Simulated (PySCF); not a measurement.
C3H9ClGeO (SMILES C[O][Ge]([CH3])([CH3])[Cl])

```
atom    x (Å)    y (Å)    z (Å)
   C   1.8722  -1.4496   0.2972
   O   1.3210  -0.1688   0.0911
  Ge  -0.3758   0.3172   0.3091
   C  -0.2686   2.2858   0.0942
   C  -1.5860  -0.7044  -0.9148
  Cl  -0.9020  -0.2047   2.3143
   H   1.5333  -2.1571  -0.4639
   H   1.6154  -1.8443   1.2833
   H   2.9561  -1.3447   0.2280
   H  -1.2407   2.7374   0.2679
   H   0.4428   2.6934   0.8060
   H   0.0622   2.5301  -0.9095
   H  -1.2384  -0.6108  -1.9386
   H  -1.5995  -1.7555  -0.6396
   H  -2.5964  -0.3159  -0.8464
```

Geometry: GFN2-xTB.

Level of theory: wB97X-D/def2-SVPD, SCF density, gas phase (PySCF 2.14.0).

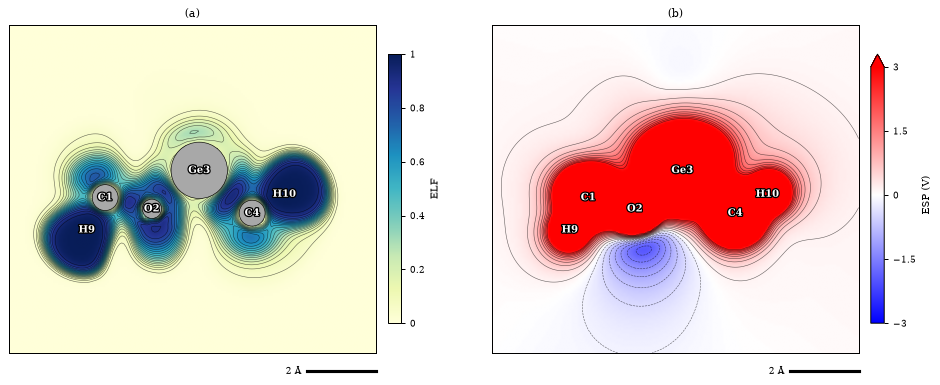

Figure 1. (a) ELF; (b) electrostatic potential on the plane of atoms O2, Ge3 and C4. Grey discs cover the atomic cores in the ELF map.

What does the map show?

The plane passes through C, O, Ge and H nuclei.
C–O (1.41 Å): the ELF peaks at about 0.90 between the atoms: a polar covalent bond.
Ge–O (1.78 Å): the ELF peaks at about 0.85 in the valence shell of O, 0.6 Å from its nucleus, and is about 0.30 at the midpoint.
C–Ge (1.98 Å): the ELF peaks at about 0.90 in the valence shell of C, 0.7 Å from its nucleus, and is about 0.75 at the midpoint.
C–H (1.09 Å): the ELF climbs to about 1 towards the hydrogen, as it does in any bond to H; an ordinary covalent bond to hydrogen.
The ELF also peaks beside O2, away from the bonds: lone-pair regions.
In this plane, outside the dense part of the molecule, the potential is most negative (−2.0 V) near O2.

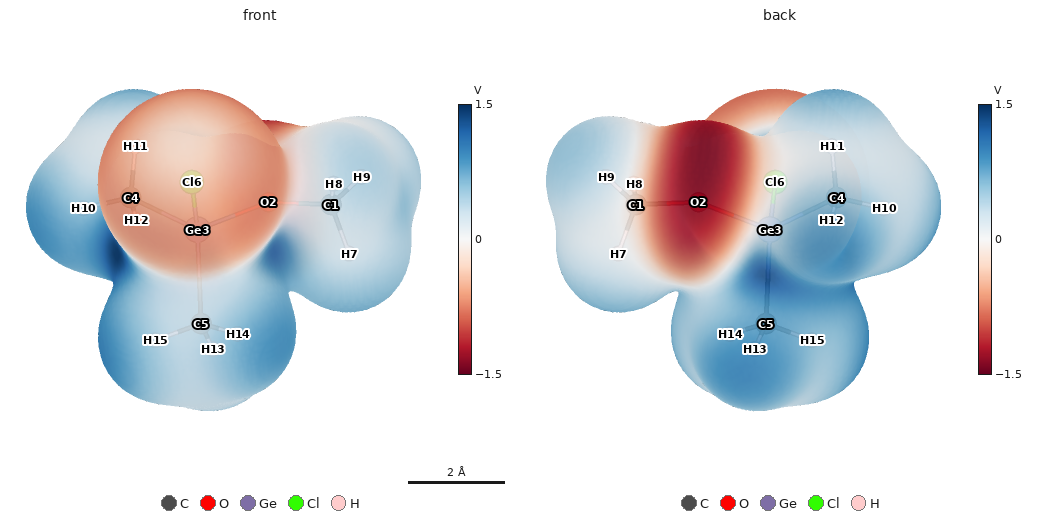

Figure 2. The molecular electrostatic potential painted on the density surface at 0.002 e/bohr³, seen from the front and from behind; the colour scale runs from red (negative) to blue (positive).

Describe the electrostatic potential map.

The most negative region (about −1.4 V) lies over O2, the most positive (about +1.3 V) over Ge3. O2 is a likely acceptor of a hydrogen bond.

What dipole moment does the calculation give?

Its dipole moment is 2.11 D.

Timing: the TDDFT wB97X-D/def2-SVPD run behind this (15 atoms in its input) took 2.9 min (wall time) on one thread of Intel Xeon at 2.5 GHz, with a peak memory of 0.94 GiB. The host was shared with other jobs, which can slow a run.
